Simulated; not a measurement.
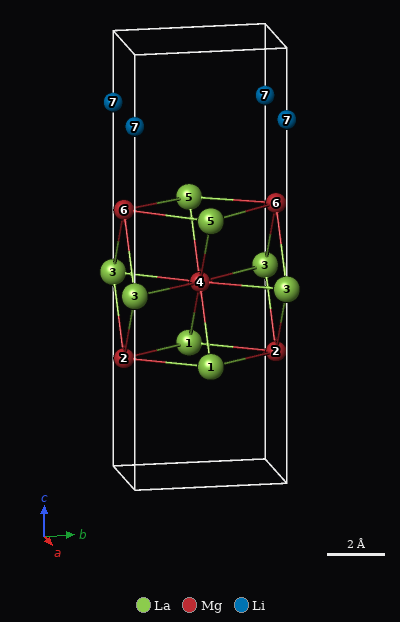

The input geometry (ball-and-stick view of the cell of the calculation, with the vacuum cut short, seen slightly off an axis; atoms are numbered from 1 in the order of the input).

**Single-point calculation, with input and output: LiLa3Mg3**

System: LiLa3Mg3 (slab, 7 atoms in the cell).
Method: DFT PBEsol, scalar-relativistic, plane waves, PAW, no spin polarisation.

It belongs to a series of runs on one base structure; here: Li lifted by +1.20 A from its best place. Figures and captions count atoms from 1; the log counts them from 0 in places.

## Output
```
Engine: dft, aarch64-unknown-linux-gnu
Pseudopotentials: kind: paw
Pseudopotential: La, paw, valence charge 11, recommended cutoff 420 eV (normal), La.paw
Pseudopotential: Mg, paw, valence charge 10, recommended cutoff 420 eV (normal), Mg.paw
Pseudopotential: Li, paw, valence charge 3, recommended cutoff 420 eV (normal), Li.paw
Functional definition: PBEsol
  exchange = pbesol_x
  correlation = pbesol_c
Crystal: 7 atoms, lattice volume = 529.018 Å³
Basis set: ecut = 420 eV, 10379 PW (Γ), exchange–correlation on 54×80×360 points (8 copies of the dense FFT grid, shifted against one another)
Bands: 40, of which v1, the nominal top of the filled ones, is band 33 counted from 1 (32 counted from 0)
Symmetry: 4 space group operations
Space group: Pmm2 (ITA 25), of the structure as read, at distance tolerance 8.1e-5 Å
k-points: 12 of 35
Non-local potential: La, projectors of the file, l = 0: 3, l = 1: 2, l = 2: 2, l = 3: 3
Non-local potential: Mg, projectors of the file, l = 0: 3, l = 1: 2, l = 2: 1
Non-local potential: Li, projectors of the file, l = 0: 3, l = 1: 2, l = 2: 1
PAW form: soft (Blöchl's): semilocal exchange-correlation on the pseudo side does not see the compensation charge
PAW frozen core: La, regenerated for the run's functional, and the local potential with it (the file was generated under x = pbe(κ = 0.804, μ = 0.2195149727645171), c = pbe(β = 0.06672455060314922))
PAW frozen core: Mg, regenerated for the run's functional, and the local potential with it (the file was generated under x = pbe(κ = 0.804, μ = 0.2195149727645171), c = pbe(β = 0.06672455060314922))
PAW one-centre angular grid: La, 590 points (default); XC on 64 Gauss nodes
PAW one-centre angular grid: Mg, 110 points (default); XC on 64 Gauss nodes
PAW one-centre angular grid: Li, 110 points (default); XC on 64 Gauss nodes
Initial density: superposition of atomic densities (neutral atoms: chi_scale 0, normalization atom), corrected by the library's trained network
Initial wavefunctions: pseudopotential atomic-orbital guess
Functional: x = pbesol(κ = 0.804, μ = 0.12345679012345678), c = pbesol(β = 0.046)
SCF iter   1: F=—  HF=-24421.181634 eV  |F-HF|=—  |Δ(HF+E_count)|=         —  Δρ=5.44e-3  dr2=8.10e0  ethr=1.77e-3  p=0.235 e·Å  D=8.05e-2 V/Å  ΔV_dip=-1.97 eV  dr2_dipole=5.02e0  V_vac-E_F(+/−)=1.28/3.26 eV  ⟨swp⟩=12.8  Hψ=2798  notcnv=0  defer=1
efield: sawtooth ramp at fractional position 0.0085 (placed from the atoms, in the widest stretch of the axis that holds none; the zero of the levels goes with the place), width 0.0400; the density the first Hamiltonian is built on has a dipole p = 0.235 e·Å; the dipole correction subtracts the counter field D = 8.05e-2 V/Å, which shifts the + side's vacuum level by -1.97 eV against the − side's; the planar-averaged density in the ramp window peaks in size at 1.7e-5 e/Å³
preconditioner: auto → LDOS  [metal: Δε(μ)=0.095 eV  Ē_g=2.136 eV  σ=0.100 eV  W_gap=0.45  n_scr=58 (ndim 8)  ℏωp=6.5 eV  f_vac=0.496  D(μ)=4.58/eV (n_scr^D=18)  β→1.0]
SCF iter   2: F=—  HF=-24420.806612 eV  |F-HF|=—  |Δ(HF+E_count)|=   3.75e-1  Δρ=2.10e-3  dr2=1.25e-1  ethr=1.77e-3  p=0.130 e·Å  D=4.45e-2 V/Å  ΔV_dip=-1.09 eV  dr2_dipole=2.40e-2  V_vac-E_F(+/−)=2.17/3.26 eV  ⟨swp⟩=5.4  Hψ=802  notcnv=0  defer=9
SCF iter   3: F=—  HF=-24420.800928 eV  |F-HF|=—  |Δ(HF+E_count)|=   5.68e-3  Δρ=9.00e-4  dr2=1.80e-2  ethr=1.89e-4  p=0.091 e·Å  D=3.11e-2 V/Å  ΔV_dip=-0.76 eV  dr2_dipole=3.64e-5  V_vac-E_F(+/−)=2.45/3.22 eV  ⟨swp⟩=4.2  Hψ=788  notcnv=0  defer=10
SCF iter   4: F=—  HF=-24420.799823 eV  |F-HF|=—  |Δ(HF+E_count)|=   1.11e-3  Δρ=3.72e-4  dr2=3.81e-3  ethr=2.72e-5  p=0.081 e·Å  D=2.79e-2 V/Å  ΔV_dip=-0.68 eV  dr2_dipole=1.42e-3  V_vac-E_F(+/−)=2.54/3.22 eV  ⟨swp⟩=2.4  Hψ=797  notcnv=0  defer=8
SCF iter   5: F=—  HF=-24420.799668 eV  |F-HF|=—  |Δ(HF+E_count)|=   1.55e-4  Δρ=1.73e-4  dr2=4.59e-4  ethr=5.78e-6  p=0.072 e·Å  D=2.48e-2 V/Å  ΔV_dip=-0.61 eV  dr2_dipole=1.16e-4  V_vac-E_F(+/−)=2.61/3.22 eV  ⟨swp⟩=2.0  Hψ=685  notcnv=0  defer=8
SCF iter   6: F=—  HF=-24420.799610 eV  |F-HF|=—  |Δ(HF+E_count)|=   5.84e-5  Δρ=4.05e-5  dr2=7.22e-5  ethr=6.95e-7  p=0.069 e·Å  D=2.35e-2 V/Å  ΔV_dip=-0.58 eV  dr2_dipole=8.49e-6  V_vac-E_F(+/−)=2.64/3.21 eV  ⟨swp⟩=2.1  Hψ=676  notcnv=0  defer=8
SCF iter   7: F=—  HF=-24420.799550 eV  |F-HF|=—  |Δ(HF+E_count)|=   5.97e-5  Δρ=1.75e-5  dr2=1.08e-5  ethr=1.09e-7  p=0.068 e·Å  D=2.31e-2 V/Å  ΔV_dip=-0.57 eV  dr2_dipole=1.55e-7  V_vac-E_F(+/−)=2.65/3.21 eV  ⟨swp⟩=2.2  Hψ=566  notcnv=0  defer=9
SCF iter   8: F=—  HF=-24420.799550 eV  |F-HF|=—  |Δ(HF+E_count)|=   5.20e-7  Δρ=5.52e-6  dr2=1.34e-6  ethr=1.64e-8  p=0.067 e·Å  D=2.30e-2 V/Å  ΔV_dip=-0.56 eV  dr2_dipole=6.32e-7  V_vac-E_F(+/−)=2.65/3.21 eV  ⟨swp⟩=2.1  Hψ=566  notcnv=0  defer=9
SCF iter   9: F=—  HF=-24420.799551 eV  |F-HF|=—  |Δ(HF+E_count)|=   2.55e-7  Δρ=2.24e-6  dr2=2.13e-7  ethr=2.03e-9  p=0.067 e·Å  D=2.30e-2 V/Å  ΔV_dip=-0.56 eV  dr2_dipole=9.93e-9  V_vac-E_F(+/−)=2.65/3.21 eV  ⟨swp⟩=2.1  Hψ=629  notcnv=0  defer=9
SCF iter  10: F=-24420.799551 eV  HF=-24420.799551 eV  |F-HF|=1.05e-8  |Δ(HF+E_count)|=   3.19e-8  Δρ=9.60e-7  dr2=1.57e-8  ethr=1.52e-10  p=0.067 e·Å  D=2.30e-2 V/Å  ΔV_dip=-0.56 eV  dr2_dipole=6.02e-10  V_vac-E_F(+/−)=2.65/3.21 eV  ⟨swp⟩=35.8  Hψ=4628  notcnv=0
SCF 1 converged in 10 iterations: F = -24420.799551 eV  dr2 = 1.57e-8
  greatest PAW one-centre occupation: 1.000 electrons in one spin orbital (limit 2), on the Mg atom at site 3 (counted from 0), in its partial waves of l = 0
```

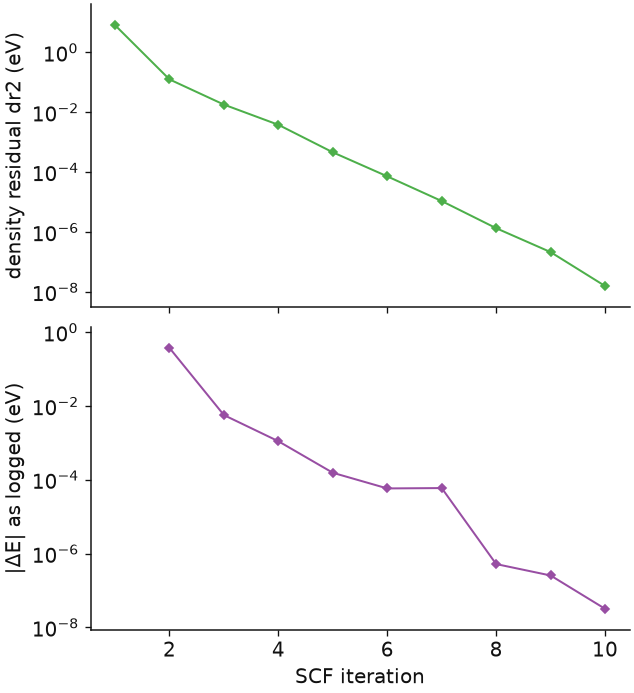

Convergence of the self-consistent field: density residual dr2 and size of the energy change against the SCF iteration. The residual falls at every step.

```
WARN: The output density's exchange-correlation potential varies sharply where the density is thin. Do not read a vacuum level from v_tot or v_xc, or from such a field of the output density. On a cell that repeats whose density bears no net charge and no dipole along the vacuum's axis use v_es (v_loc + v_h of the components); under efield.dipole_correction with no amplitude use v_es + v_field, which holds any external_charges[].barrier, or the levels of the report's work_function block, which leave it out; under a non-zero efield.amplitude the vacuum is tilted and has no level; on a cell that repeats and bears such a dipole with no correction it is tilted too, and efield.dipole_correction with no amplitude gives each side of its ramp a level where efield: is served; in a cell that repeats whose density bears a net charge (total_charge, or a fill off its count) it is curved and has none; of a slab under crystal.periodic whose density bears no net charge use v_es, which has a level on each side, short of where the two are joined; of another it falls or rises all the way out and has none; of a slab beside external_charges read slab_vacuum_level instead, which it has where they leave it neutral. The grid or the basis barely resolves most such structure, and the values can differ between equally converged runs; as a rule a tighter scf.convergence.dr2_threshold does not remove it. Where the density itself ripples (under the LDA too) a higher basis.ecutwfc lessens it. The files hold the spikes' plane waves up to the density's cutoff. Files: v_tot_of_output_density and the like, and their columns of v_z.tsv (output.write_potential); v_xc_of_output_density and the like, and their columns of v_comp_z.tsv (output.write_potential_components). Measured: with its Gaussian average of σ = 0.25 Å subtracted twice, the exchange-correlation potential is over 0.1 eV at 2677 of the grid points where the equally averaged density (valence and model cores) is under 1e-3 e/Å³, and 0.897 eV at the most among them, at an averaged density of 2.0e-7 e/Å³. The input density's (outcome.potential() and, of a run that writes arrays, v_tot and v_xc) is over 0.1 eV, so measured, at 300 points of its own thin density, 0.308 eV at the most. See output.write_potential in the manual, Limitations
SCF converged after 10 iterations
Free energy (F): -24420.799551 eV
Harris-Foulkes:  -24420.799551 eV  (|F-HF|=1.05e-8)
Internal energy: -24420.777012 eV  (E = F + TS)
E sigma→0 (E₀):  -24420.788281 eV
Entropy (-TS):   -0.022539 eV (-3.220 meV/atom)
Fermi energy:    1.356555 eV
Dipole field:    D = 0.023018 V/Å  (p = 0.067295 e·Å, saw-weighted, corrected)
Work function:   Φ+ = 2.6496 eV   Φ− = 3.2141 eV
Levels:          The Fermi level and band energies are counted from a zero that moves with the ramp; work functions are not
--- Per-component energies (eV) ---
  E_band       = -1739.817568
  E_kinetic    = 817.590406
  E_local      = -37458.066687  (includes V_loc(G=0)·N_el)
  E_nonlocal   = 545.802217
  E_hartree    = 17597.678562
  E_xc         = -504.202694
  E_vxc        = -557.139067  (∫ρ·V_xc dr)
  E_paw        = -16848.085377  (= ΣΔE_a)
  E_vpaw       = -285.634216  (= ΣTr[D̂ρ^β])
  E_aug_tail   = 0.000006  (compensation charges beyond the density's cutoff)
  E_efield     = 0.000775  (sawtooth field / dipole correction)
  E_vefield    = 2.263487  (∫n·V_field dr)
  E_ewald      = 11427.820664
  E_core_change = 0.685115  (= ΣΔE_core)
  E_smearing   = -0.022539  (= −TS)
  E_closure    = -0.000000  (closes the sum)
  Σ components = -24420.799551   (vs F -24420.799551, Δ=0.00e0)
--- Forces (eV/Å), atoms counted from 1 ---
  atom   1  La     0.00000000     0.00000000    -0.00786411
  atom   2  Mg     0.00000000     0.00000000    -0.02303596
  atom   3  La     0.00000000     0.00000000     0.05393842
  atom   4  Mg     0.00000000     0.00000000    -0.04405868
  atom   5  La     0.00000000     0.00000000     0.33467565
  atom   6  Mg     0.00000000     0.00000000     0.23254617
  atom   7  Li     0.00000000     0.00000000    -0.54622786
  max |Σ_I F_I| component: 2.64e-5 eV/Å
--- Band table (eV; the first three rows and the last of 12) ---
  k-point 0: bands = ["-74.0210", "-74.0204", "-73.5547", "-46.7433", "-40.9763", "-40.9713", "-40.9678", "-40.9602", "-40.9595", "-40.9561", "-40.5096", "-40.4985", "-40.4916", "-31.8795", "-31.8316", "-31.3525", "-15.6666", "-15.6122", "-15.5957", "-15.5272", "-15.2156", "-15.1863", "-15.0489", "-15.0013", "-14.8033", "-3.1302", "-2.1605", "-1.4933", "0.0353", "0.7240", "0.7473", "0.7865", "0.9284", "1.6333", "1.8032", "1.9462", "2.2290", "2.3237", "2.3764", "2.5609"]
  k-point 1: bands = ["-74.0210", "-74.0204", "-73.5547", "-46.7433", "-40.9763", "-40.9713", "-40.9679", "-40.9602", "-40.9595", "-40.9561", "-40.5096", "-40.4985", "-40.4916", "-31.8790", "-31.8309", "-31.3532", "-15.6800", "-15.6473", "-15.5694", "-15.5498", "-15.2147", "-15.1852", "-15.0266", "-14.9995", "-14.8050", "-2.8571", "-1.9183", "-1.2818", "-0.0497", "0.4663", "0.5299", "0.8669", "1.0533", "1.5512", "1.7922", "1.9189", "2.1834", "2.2790", "2.4238", "2.5528"]
  k-point 2: bands = ["-74.0210", "-74.0204", "-73.5547", "-46.7433", "-40.9763", "-40.9713", "-40.9679", "-40.9603", "-40.9595", "-40.9561", "-40.5096", "-40.4985", "-40.4916", "-31.8781", "-31.8297", "-31.3543", "-15.7097", "-15.6660", "-15.5861", "-15.5528", "-15.2132", "-15.1834", "-14.9970", "-14.9940", "-14.8077", "-2.1306", "-1.2675", "-1.2166", "-0.3799", "-0.2190", "0.5632", "0.9019", "1.2975", "1.3976", "1.5615", "1.9455", "2.1344", "2.3278", "2.3647", "2.4539"]
  k-point 11: bands = ["-74.0209", "-74.0204", "-73.5547", "-46.7431", "-40.9762", "-40.9712", "-40.9677", "-40.9609", "-40.9601", "-40.9575", "-40.5095", "-40.4983", "-40.4931", "-31.8410", "-31.7926", "-31.3154", "-15.7107", "-15.6806", "-15.6372", "-15.5889", "-15.5265", "-15.4835", "-15.3288", "-14.9382", "-14.9342", "-1.3160", "-1.2970", "-0.9401", "0.5880", "0.8555", "0.8775", "1.0600", "1.4475", "1.7768", "1.9029", "2.0261", "2.2562", "2.3300", "2.4615", "2.5338"]
```

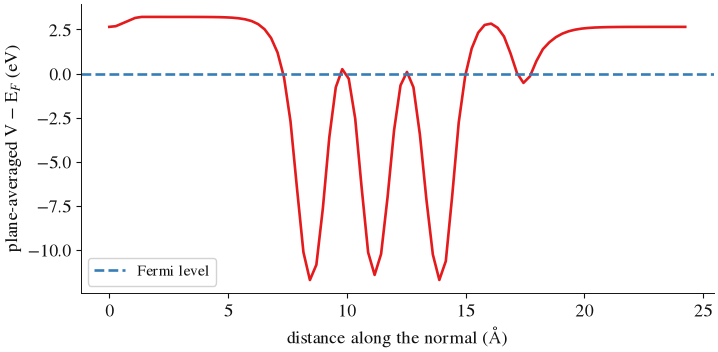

Plane average of the electrostatic potential energy of an electron across the cell, from the Fermi level. The vacuum level lies 2.65 eV above the Fermi level on the upper side and 3.21 eV on the lower.

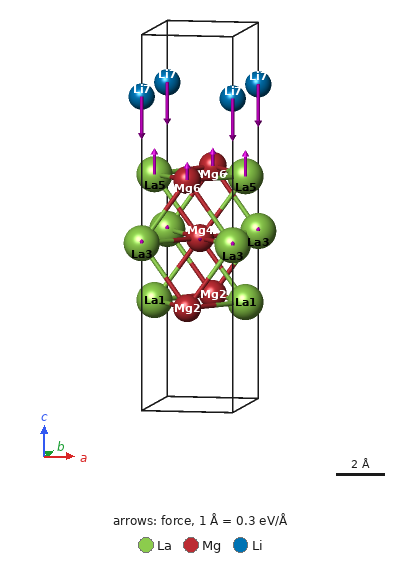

Forces on the atoms as pink arrows (ball-and-stick view of the cell of the calculation, with the vacuum cut short, seen slightly off an axis; atoms are numbered from 1 in the order of the input); the smallest are left out. The largest act on Li7 (0.55 eV/Å); La5 (0.33 eV/Å); Mg6 (0.23 eV/Å). The geometry is not a stationary point of this energy.

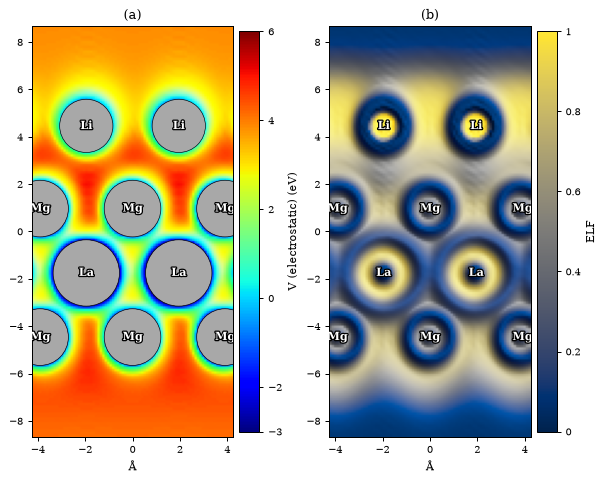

(a) electrostatic potential energy of an electron; (b) ELF on the (010) plane of the calculation cell, a cut from vacuum to vacuum. Grey discs, where drawn, cover atomic cores. Atoms in the plane: Mg, La and Li. La–Mg (3.35 Å): the ELF is about 0.15 at the midpoint (no shared electron pair). The strong features right at La and Li lie inside the PAW spheres (semicore, d or f shells) and say nothing about bonding. The fields are those of the smooth PAW valence density.

This output came from the following input.

## Input file
```yaml
crystal:
  lattice:
    - [3.9055988391, 0.0, 0.0]
    - [0.0, 5.5233508475, 0.0]
    - [0.0, 0.0, 24.5233508475]
  atoms:
    - { symbol: La, position: [0.0, 0.5, 0.3466084244] }
    - { symbol: Mg, position: [0.5, 0.0, 0.3466084244] }
    - { symbol: La, position: [0.0, 0.0, 0.4570439879] }
    - { symbol: Mg, position: [0.5, 0.5, 0.4552723352] }
    - { symbol: La, position: [0.0, 0.5, 0.563828837] }
    - { symbol: Mg, position: [0.5, 0.0, 0.5678825376] }
    - { symbol: Li, position: [1.0, 0.0, 0.7102975116] }
basis:
  ecutwfc: 420
kpoints:
  mp_grid: { grid: [7, 5, 1] }
hamiltonian:
  xc: pbesol
scf:
  occupations: { method: gaussian, width: 0.1 }
output:
  forces: true
  eigenvalues: true
  write_density: true
  write_potential: true
  elf: true
  volumetric_format: npy
efield:
  axis: 3
  dipole_correction: true
  ramp_width: 0.04
```

Launched with:
```bash
dft run input.yaml --threads 2 --pin off --max-ram 5632MiB --backend cpu --events-out ev --progress --plain --runs-dir out
```

## Summary

- outcome: converged
- electrons treated: 66
- free energy: −24420.7996 eV
- work function, top face: 2.65 eV
- work function, bottom face: 3.21 eV
- Fermi energy: 1.357 eV
- gap on the k-point mesh: none (metallic)
- work function (upper face): 2.65 eV
- largest force (length of the vector): 0.546 eV/Å
- hardware: 2 threads of Arm Neoverse V1, 24 GiB of memory available, shared host
- wall time: 24 s (CPU time 46 s)
- peak memory: 0.73 GiB

## Notes

Warnings of the run: the exchange-correlation potential is rough where the density is thin.
